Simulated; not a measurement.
**WS3: a series of runs**

Runs on WS3, each read by itself: gap and moments.

Method: DFT PBE+D3(BJ), scalar-relativistic, plane waves, PAW.

2 further runs of the same task are left out: 2 set aside as unsound or not needed.

### 1 The starting structure

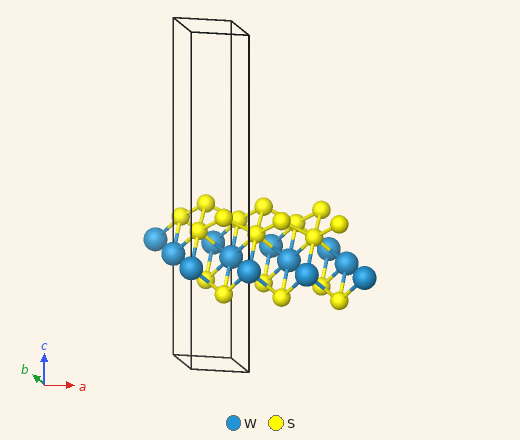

Start, viewed slightly off an axis; tungsten blue, sulfur yellow. 3×2×1 cells are drawn. Atoms on the faces are drawn again on the opposite ones.

Structure file:

```cif
data_structure
_symmetry_space_group_name_H-M 'P 1'
_symmetry_Int_Tables_number 1
_cell_length_a 3.1687
_cell_length_b 3.1687
_cell_length_c 18.6857
_cell_angle_alpha 90.000
_cell_angle_beta 90.000
_cell_angle_gamma 120.000
_cell_volume 162.48
loop_
_atom_site_label
_atom_site_type_symbol
_atom_site_fract_x
_atom_site_fract_y
_atom_site_fract_z
_atom_site_occupancy
W1 W 0.00000 0.00000 0.29931 1
S1 S 0.33333 0.66667 0.38456 1
S2 S 0.66667 0.33333 0.21407 1
S3 S 0.66667 0.33333 0.44092 1
```

### 2 S at a grid point over the surface, its height relaxed

input.yaml

```yaml
crystal:
  lattice:
    - [3.1686763787, 0.0, 0.0]
    - [-1.5843381894, 2.7441542403, 0.0]
    - [0.0, 0.0, 18.6857336998]
  atoms:
    - { symbol: W, position: [0.0, 0.0, 0.2993121351] }
    - { symbol: S, position: [0.3333333333, 0.6666666667, 0.3845572144] }
    - { symbol: S, position: [0.6666666667, 0.3333333333, 0.2140670559] }
    - { symbol: S, position: [0.6666666667, 1.3333333333, 0.4409194538], spin: 2.0 }
basis:
  ecutwfc: 420
kpoints:
  mp_grid: { grid: [9, 9, 1] }
hamiltonian:
  xc: pbe
  pseudopotentials: { kind: paw, paw: { folder: soft_1 } }
  dispersion: d3bj
scf:
  occupations: { method: gaussian, width: 0.1 }
output:
  forces: true
  eigenvalues: true
  populations: true
magnetization:
  spin_polarized: true
relax:
  adjacent_minimum: "off"
  f_tol: 0.025
  max_steps: 16
  constraints: [{ sites: [0, 1, 2] }, { sites: [3], fix: xy }]
efield:
  axis: 3
  dipole_correction: true
  ramp_width: 0.04
```

Command:

```console
dft run input.yaml --threads 1 --pin off --max-ram 3072MiB --backend cpu --events-out ev --progress --plain --runs-dir out
```

What it wrote:

```text
Warning: RAYON_NUM_THREADS=1 ignored (pool sized by the plan → 1); use --threads N
Engine: dft, aarch64-unknown-linux-gnu
Pseudopotentials: kind: paw
Pseudopotential: W, paw, valence charge 14, recommended cutoff 420 eV (normal), <dir>
Pseudopotential: S, paw, valence charge 6, recommended cutoff 420 eV (normal), <dir>
Functional definition: PBE
  parameter kappa = 0.804
  parameter beta = 0.06672455060314922
  exchange = pbe_x(kappa = kappa, mu = beta*pi^2/3)
  correlation = pbe_c(beta = beta)
Crystal: 4 atoms, lattice volume = 162.479 Å³
Basis set: ecut = 420 eV, 3171 PW (Γ), exchange–correlation on 48×48×250 points (8 copies of the dense FFT grid, shifted against one another)
Bands: 21, of which v1, the nominal top of the filled ones, is band 16 counted from 1 (15 counted from 0)
Symmetry: 6 space group operations
k-points: 12 of 81 (time reversal used)
Non-local potential: W, projectors of the file, l = 0: 3, l = 1: 2, l = 2: 2, l = 3: 1
Non-local potential: S, projectors of the file, l = 0: 2, l = 1: 2, l = 2: 1
PAW form: soft (Blöchl's): semilocal exchange-correlation on the pseudo side does not see the compensation charge
PAW one-centre angular grid: W, 590 points (default); XC on 64 Gauss nodes
PAW one-centre angular grid: S, 110 points (default); XC on 64 Gauss nodes
Initial density: superposition of atomic densities (neutral atoms: chi_scale 0, normalization atom)
Starting moments: Σ|m| = 2 μB on 1 of 4 sites
Initial wavefunctions: pseudopotential atomic-orbital guess
Functional: x = pbe(κ = 0.804, μ = 0.2195149727645171), c = pbe(β = 0.06672455060314922)
SCF iter   1: F=—  HF=-13089.900163 eV  |F-HF|=—  |Δ(HF+E_count)|=         —  Δρ=2.06e-2 (↑2.06e-2 ↓1.31e-2)  dr2=5.96e0  dr2_m=2.02e-1  M=1.517 μB ∫|m|=1.523 μB  β_m=1.00  ethr=3.10e-3  p=0.000 e·Å  D=1.10e-6 V/Å  ΔV_dip=-0.00 eV  dr2_dipole=1.30e0  V_vac-E_F(+/−)=5.83/5.83 eV  ⟨swp⟩=11.3  Hψ=4015  notcnv=0
Mixer restart at iter 1: flushing history
efield: sawtooth ramp at fractional position 0.8075 (placed from the atoms, in the widest stretch of the axis that holds none; the zero of the levels goes with the place), width 0.0400; the density the first Hamiltonian is built on has a dipole p = 0.000 e·Å; the dipole correction subtracts the counter field D = 1.10e-6 V/Å, which shifts the + side's vacuum level by -0.00 eV against the − side's; the planar-averaged density in the ramp window peaks in size at 4.9e-7 e/Å³
preconditioner: auto → LDOS  [metal: Δε(μ)=0.058 eV  Ē_g=9.501 eV  σ=0.100 eV  W_gap=0.29  n_scr=12 (ndim 8)  ℏωp=14.3 eV  f_vac=0.582  D(μ)=4.06/eV (n_scr^D=12)]
spin=Collinear: LDOS preconditioning applied to the charge; magnetization (m = ρ↑ − ρ↓) channel mixes plain (no charge-response kernel on spin).
SCF iter   2: F=—  HF=-13090.013576 eV  |F-HF|=—  |Δ(HF+E_count)|=   1.13e-1  Δρ=1.08e-2 (↑1.08e-2 ↓8.25e-3)  dr2=3.29e0  dr2_m=1.43e-2  M=1.356 μB ∫|m|=1.366 μB  β_m=0.43  ethr=3.10e-3  p=-0.007 e·Å  D=-7.41e-3 V/Å  ΔV_dip=0.14 eV  dr2_dipole=7.90e-1  V_vac-E_F(+/−)=5.71/5.57 eV  ⟨swp⟩=2.5  Hψ=838  notcnv=0  defer=10
density mixer auto → msr1: a metal under ldos (density of states about μ 1.62 of a free-electron gas's, 12 screened modes)
SCF iter   3: F=—  HF=-13089.963372 eV  |F-HF|=—  |Δ(HF+E_count)|=   5.02e-2  Δρ=8.95e-3 (↑5.75e-3 ↓8.95e-3)  dr2=4.97e-1  dr2_m=6.34e-2  M=0.861 μB ∫|m|=0.884 μB  β_m=0.71  ethr=3.10e-3  p=-0.018 e·Å  D=-2.00e-2 V/Å  ΔV_dip=0.37 eV  dr2_dipole=1.49e-1  V_vac-E_F(+/−)=5.54/5.17 eV  ⟨swp⟩=3.1  Hψ=913  notcnv=0  defer=10
SCF iter   4: F=—  HF=-13090.149643 eV  |F-HF|=—  |Δ(HF+E_count)|=   1.86e-1  Δρ=2.57e-3 (↑2.57e-3 ↓2.40e-3)  dr2=3.40e-2  dr2_m=2.88e-3  M=0.433 μB ∫|m|=0.436 μB  β_m=0.66  ethr=1.55e-3  p=-0.013 e·Å  D=-1.43e-2 V/Å  ΔV_dip=0.27 eV  dr2_dipole=7.66e-4  V_vac-E_F(+/−)=5.59/5.32 eV  ⟨swp⟩=3.8  Hψ=1040  notcnv=0  defer=5
SCF iter   5: F=—  HF=-13090.140180 eV  |F-HF|=—  |Δ(HF+E_count)|=         —  Δρ=1.34e-3 (↑1.34e-3 ↓1.04e-3)  dr2=3.20e-3  dr2_m=1.88e-3  M=0.400 μB ∫|m|=0.402 μB  β_m=0.66  ethr=1.06e-4  p=-0.014 e·Å  D=-1.55e-2 V/Å  ΔV_dip=0.29 eV  dr2_dipole=2.93e-4  V_vac-E_F(+/−)=5.54/5.25 eV  ⟨swp⟩=3.0  Hψ=1201  notcnv=0  defer=5
SCF iter   6: F=—  HF=-13090.142666 eV  |F-HF|=—  |Δ(HF+E_count)|=   2.49e-3  Δρ=8.06e-4 (↑8.06e-4 ↓7.93e-4)  dr2=5.21e-4  dr2_m=8.94e-4  M=0.349 μB ∫|m|=0.350 μB  β_m=0.50  ethr=1.00e-5  p=-0.013 e·Å  D=-1.45e-2 V/Å  ΔV_dip=0.27 eV  dr2_dipole=1.16e-5  V_vac-E_F(+/−)=5.53/5.25 eV  ⟨swp⟩=2.4  Hψ=853  notcnv=0  defer=5
SCF iter   7: F=—  HF=-13090.144400 eV  |F-HF|=—  |Δ(HF+E_count)|=   1.73e-3  Δρ=5.28e-4 (↑5.28e-4 ↓5.10e-4)  dr2=5.51e-5  dr2_m=3.93e-4  M=0.267 μB ∫|m|=0.267 μB  β_m=0.81  ethr=1.63e-6  p=-0.013 e·Å  D=-1.40e-2 V/Å  ΔV_dip=0.26 eV  dr2_dipole=6.40e-8  V_vac-E_F(+/−)=5.51/5.25 eV  ⟨swp⟩=3.1  Hψ=1166  notcnv=0  defer=5
SCF iter   8: F=—  HF=-13090.145428 eV  |F-HF|=—  |Δ(HF+E_count)|=   1.03e-3  Δρ=3.07e-4 (↑2.90e-4 ↓3.07e-4)  dr2=1.20e-4  dr2_m=1.14e-4  M=0.152 μB ∫|m|=0.152 μB  β_m=0.90  ethr=1.72e-7  p=-0.013 e·Å  D=-1.42e-2 V/Å  ΔV_dip=0.27 eV  dr2_dipole=4.22e-7  V_vac-E_F(+/−)=5.51/5.25 eV  ⟨swp⟩=3.1  Hψ=1210  notcnv=0  defer=5
SCF iter   9: F=—  HF=-13090.145795 eV  |F-HF|=—  |Δ(HF+E_count)|=   3.67e-4  Δρ=1.50e-4 (↑1.05e-4 ↓1.50e-4)  dr2=8.25e-5  dr2_m=1.46e-5  M=0.058 μB ∫|m|=0.058 μB  β_m=0.82  ethr=1.72e-7  p=-0.013 e·Å  D=-1.44e-2 V/Å  ΔV_dip=0.27 eV  dr2_dipole=1.19e-5  V_vac-E_F(+/−)=5.52/5.26 eV  ⟨swp⟩=3.2  Hψ=1164  notcnv=0  defer=5
SCF iter  10: F=—  HF=-13090.145834 eV  |F-HF|=—  |Δ(HF+E_count)|=   3.98e-5  Δρ=6.24e-5 (↑5.61e-5 ↓6.24e-5)  dr2=6.78e-6  dr2_m=4.19e-6  M=0.026 μB ∫|m|=0.026 μB  β_m=0.88  ethr=1.72e-7  p=-0.013 e·Å  D=-1.45e-2 V/Å  ΔV_dip=0.27 eV  dr2_dipole=2.33e-8  V_vac-E_F(+/−)=5.53/5.26 eV  ⟨swp⟩=2.0  Hψ=872  notcnv=0  defer=5
SCF iter  11: F=—  HF=-13090.145850 eV  |F-HF|=—  |Δ(HF+E_count)|=   1.53e-5  Δρ=2.46e-5 (↑1.22e-5 ↓2.46e-5)  dr2=2.19e-6  dr2_m=3.67e-7  M=0.004 μB ∫|m|=0.004 μB  β_m=0.89  ethr=2.12e-8  p=-0.013 e·Å  D=-1.45e-2 V/Å  ΔV_dip=0.27 eV  dr2_dipole=2.48e-7  V_vac-E_F(+/−)=5.52/5.25 eV  ⟨swp⟩=3.0  Hψ=1153  notcnv=0  defer=5
SCF iter  12: F=—  HF=-13090.145851 eV  |F-HF|=—  |Δ(HF+E_count)|=   8.72e-7  Δρ=9.70e-6 (↑9.70e-6 ↓8.16e-6)  dr2=6.20e-7  dr2_m=2.81e-8  M=0.001 μB ∫|m|=0.001 μB  β_m=0.77  ethr=6.86e-9  p=-0.013 e·Å  D=-1.44e-2 V/Å  ΔV_dip=0.27 eV  dr2_dipole=9.43e-9  V_vac-E_F(+/−)=5.52/5.25 eV  ⟨swp⟩=2.3  Hψ=877  notcnv=0  defer=5
SCF iter  13: F=—  HF=-13090.145851 eV  |F-HF|=—  |Δ(HF+E_count)|=   7.43e-8  Δρ=3.31e-6 (↑3.31e-6 ↓3.23e-6)  dr2=7.25e-8  dr2_m=7.60e-9  M=0.000 μB ∫|m|=0.000 μB  β_m=0.76  ethr=1.94e-9  p=-0.013 e·Å  D=-1.44e-2 V/Å  ΔV_dip=0.27 eV  dr2_dipole=2.39e-9  V_vac-E_F(+/−)=5.52/5.25 eV  ⟨swp⟩=6.1  Hψ=2349  notcnv=0
SCF iter  14: F=-13090.145851 eV  HF=-13090.145851 eV  |F-HF|=1.72e-9  |Δ(HF+E_count)|=   4.03e-8  Δρ=1.31e-6 (↑8.22e-7 ↓1.31e-6)  dr2=7.57e-9  dr2_m=1.09e-9  M=0.000 μB ∫|m|=0.000 μB  ethr=2.27e-10  p=-0.013 e·Å  D=-1.44e-2 V/Å  ΔV_dip=0.27 eV  dr2_dipole=6.97e-10  V_vac-E_F(+/−)=5.52/5.25 eV  ⟨swp⟩=2.2  Hψ=939  notcnv=0
WARN: the starting moments were not kept: the SCF closed with an absolute magnetisation of 3.8e-4 μB, where they sum to 2 μB in size (1 site). That is at most 0.1 of that sum. Measured as dr2_m measures the in/out step, that magnetisation stands 1.2e-8 eV from none, at or under the dr2_threshold of 1.6e-5 eV: it is no larger than a step whose dr2_m would equal this threshold. The system may hold no moment; this SCF shows only that its start led to no more than that. To try another start: raise the starting moments (crystal.atoms[].spin, magnetization.per_species, magnetization.initial_magnetization, or on a non-collinear deck that types none of these the spinor_matrix: blocks that start its atoms; where the total moment is fixed, keep their sum and leave initial_magnetization as it is; typed ones take the place of any that the run laid by itself, positive ones on a crystal's lanthanoids without a Hubbard term where scf.initial_density.shell_occupations: [] is typed) or, if the notice of its spin-set hold's release reads "site moments contracting" or "site moments show no strong build", lengthen the hold (scf.mixing.spin_hold: { on: { confirm: 4 } }). Each may lead to a state that holds a moment. A second SCF, from the converged charge density, with the starting moments and any scf.initial_density.shell_occupations laid on it anew, would have followed, and was not run: the deck does not ask for one (magnetization.retry_lost_moments is false, the default). To let it run, set magnetization.retry_lost_moments: true and run the deck again, where that key's refused combinations let it; where memory then withholds it, that run's warning says so.
SCF 1 converged in 14 iterations: F = -13090.145851 eV  dr2 = 7.57e-9
relax step   1: F+E_penalty+E_count = -13090.14585063 eV  Δ(F+E_penalty+E_count) = +0.000e0 eV  max|allowed force component| = 7.103e0 eV/Å  Δτ_max = 0.0000 Å  (14 SCF iters, dr2 threshold 1.56e-5 eV, accepted)
[... from here on, the SCF cycles and remarks between the steps are left out ...]
relax step   2: F+E_penalty+E_count = -13091.42210991 eV  Δ(F+E_penalty+E_count) = -1.276e0 eV  max|allowed force component| = 5.634e0 eV/Å  Δτ_max = 0.1950 Å  (9 SCF iters, dr2 threshold 1.00e-4 eV, accepted)
relax step   3: F+E_penalty+E_count = -13092.33784223 eV  Δ(F+E_penalty+E_count) = -9.157e-1 eV  max|allowed force component| = 3.637e0 eV/Å  Δτ_max = 0.1950 Å  (8 SCF iters, dr2 threshold 1.00e-4 eV, accepted)
relax step   4: F+E_penalty+E_count = -13092.84163113 eV  Δ(F+E_penalty+E_count) = -5.038e-1 eV  max|allowed force component| = 1.669e0 eV/Å  Δτ_max = 0.1950 Å  (11 SCF iters, dr2 threshold 1.00e-4 eV, accepted)
relax step   5: F+E_penalty+E_count = -13093.06838810 eV  Δ(F+E_penalty+E_count) = -2.268e-1 eV  max|allowed force component| = 7.592e-1 eV/Å  Δτ_max = 0.2000 Å  (8 SCF iters, dr2 threshold 1.00e-4 eV, accepted)
relax step   6: F+E_penalty+E_count = -13093.17655850 eV  Δ(F+E_penalty+E_count) = -1.082e-1 eV  max|allowed force component| = 3.635e-1 eV/Å  Δτ_max = 0.1950 Å  (10 SCF iters, dr2 threshold 1.00e-4 eV, accepted)
relax step   7: F+E_penalty+E_count = -13093.21800604 eV  Δ(F+E_penalty+E_count) = -4.145e-2 eV  max|allowed force component| = 7.491e-2 eV/Å  Δτ_max = 0.2000 Å  (11 SCF iters, dr2 threshold 2.73e-5 eV, accepted)
relax step   8: F+E_penalty+E_count = -13093.21968762 eV  Δ(F+E_penalty+E_count) = -1.682e-3 eV  max|allowed force component| = 2.318e-2 eV/Å  Δτ_max = 0.0673 Å  (12 SCF iters, accepted)
SCF converged after 12 iterations
Magnetization: 0.1656 μB (16.0828 up, 15.9172 down)
Absolute magnetization: 0.1719 μB (∫|ρ↑−ρ↓|, with the PAW one-centre terms)
Spin contamination: 0.0022 ħ² per cell (⟨S²⟩ above its minimum at these occupations)
Per-site moments (μB) at R_I (Å): [(0.005064876104124433, 1.0006047338391952), (0.006626959668565451, 1.0006047343453397), (-0.0014219254755840265, 1.0006047338391952), (0.1309670120504963, 1.2124192748618496)]
Free energy (F): -13093.219688 eV
Harris-Foulkes:  -13093.219688 eV  (|F-HF|=1.71e-10)
Internal energy: -13093.205777 eV  (E = F + TS)
E sigma→0 (E₀):  -13093.212732 eV
Entropy (-TS):   -0.013910 eV (-3.478 meV/atom)
Fermi energy:    1.374635 eV
Dipole field:    D = -0.081749 V/Å  (p = -0.073404 e·Å, saw-weighted, corrected)
Work function:   Φ+ = 6.5019 eV   Φ− = 4.9743 eV
Levels:          The Fermi level and band energies are counted from a zero that moves with the ramp; work functions are not
--- Per-component energies (eV) ---
  E_band       = -479.032108
  E_kinetic    = 732.931536
  E_local      = -15681.841892  (includes V_loc(G=0)·N_el)
  E_nonlocal   = 79.032913
  E_hartree    = 7528.110597
  E_xc         = -530.907581
  E_vxc        = -474.984662  (∫ρ·V_xc dr)
  E_paw        = -10403.068282  (= ΣΔE_a)
  E_vpaw       = -190.929316  (= ΣTr[D̂ρ^β])
  E_aug_tail   = 0.000155  (compensation charges beyond the density's cutoff)
  E_efield     = 0.003000  (sawtooth field / dipole correction)
  E_vefield    = 0.538121  (∫n·V_field dr)
  E_ewald      = 5183.852612
  E_disp       = -1.318835  (pairwise vdW)
  E_smearing   = -0.013910  (= −TS)
  E_closure    = 0.000000  (closes the sum)
  Σ components = -13093.219688   (vs F -13093.219688, Δ=0.00e0)
--- Forces (eV/Å), atoms counted from 1 ---
  atom   1  W      0.00000000    -0.00000000    -0.13936947
  atom   2  S     -0.00000000     0.00000000     0.08501960
  atom   3  S      0.00000000    -0.00000000     0.07753656
  atom   4  S      0.00000000    -0.00000000    -0.02318110
  max |Σ_I F_I| component: 5.58e-6 eV/Å
--- Band table (eV; the first three rows and the last of 24) ---
  k-point 0 ↑: bands = ["-73.3585", "-37.5512", "-37.4827", "-37.4827", "-14.1740", "-12.8345", "-11.0993", "-5.7267", "-2.5699", "-2.5699", "-2.3579", "-0.1676", "0.7671", "0.7671", "0.9951", "0.9951", "1.7023", "2.7824", "2.7824", "4.9274", "4.9274"]
  k-point 1 ↑: bands = ["-73.3564", "-37.5438", "-37.5242", "-37.4924", "-13.9610", "-12.7469", "-10.9765", "-5.4691", "-3.3764", "-2.4608", "-1.7536", "-0.7286", "-0.0704", "-0.0509", "1.0113", "1.7891", "1.9053", "2.3563", "2.6329", "4.5130", "4.8868"]
  k-point 2 ↑: bands = ["-73.3511", "-37.6279", "-37.5247", "-37.5168", "-13.3768", "-12.5128", "-10.6301", "-4.8395", "-4.0638", "-2.7867", "-2.3489", "-1.4554", "-0.6211", "-0.2310", "0.2823", "1.0152", "2.0522", "2.5336", "2.5844", "4.6579", "4.9695"]
  k-point 11 ↓: bands = ["-73.3354", "-37.7211", "-37.7209", "-37.4731", "-11.6856", "-11.6103", "-9.3765", "-4.7451", "-4.5518", "-4.5303", "-3.3823", "-2.8268", "-2.7130", "-0.8101", "-0.3795", "0.5479", "2.2519", "2.5504", "2.6696", "5.2661", "5.7236"]
--- Relaxed structure (8 steps of the walk, 8 accepted, 0 SCFs on fresh bases) ---
  F+E_penalty+E_count = -13093.21968762 eV   max|allowed force component| = 2.318e-2 eV/Å
  atoms:
    - { symbol: W, position: [9.25185853800444e-18, 3.238150488543892e-17, 0.2993121351] }
    - { symbol: S, position: [0.33333333333333337, 0.6666666666666666, 0.38455721439999996] }
    - { symbol: S, position: [0.6666666666666666, 0.33333333333333326, 0.21406705589999997] }
    - { symbol: S, position: [0.6666666666666666, 1.333333333333333, 0.5076696149168451] }
--- Löwdin populations: 4 sites ---
  site symbol       q [e]    m [muB]
     0      W     13.5709     0.0070
     1      S      5.9706     0.0065
     2      S      6.1068    -0.0020
     3      S      6.0804     0.1530
  spilling = 0.008478 (of n_electrons = 32.000000)
```

Caution: the run may have ended on a state that is not the lowest.

Wall time 1.7 min (1 thread of Arm Neoverse V2, shared host); peak memory 0.41 GiB.

[end of part 1 of 2]
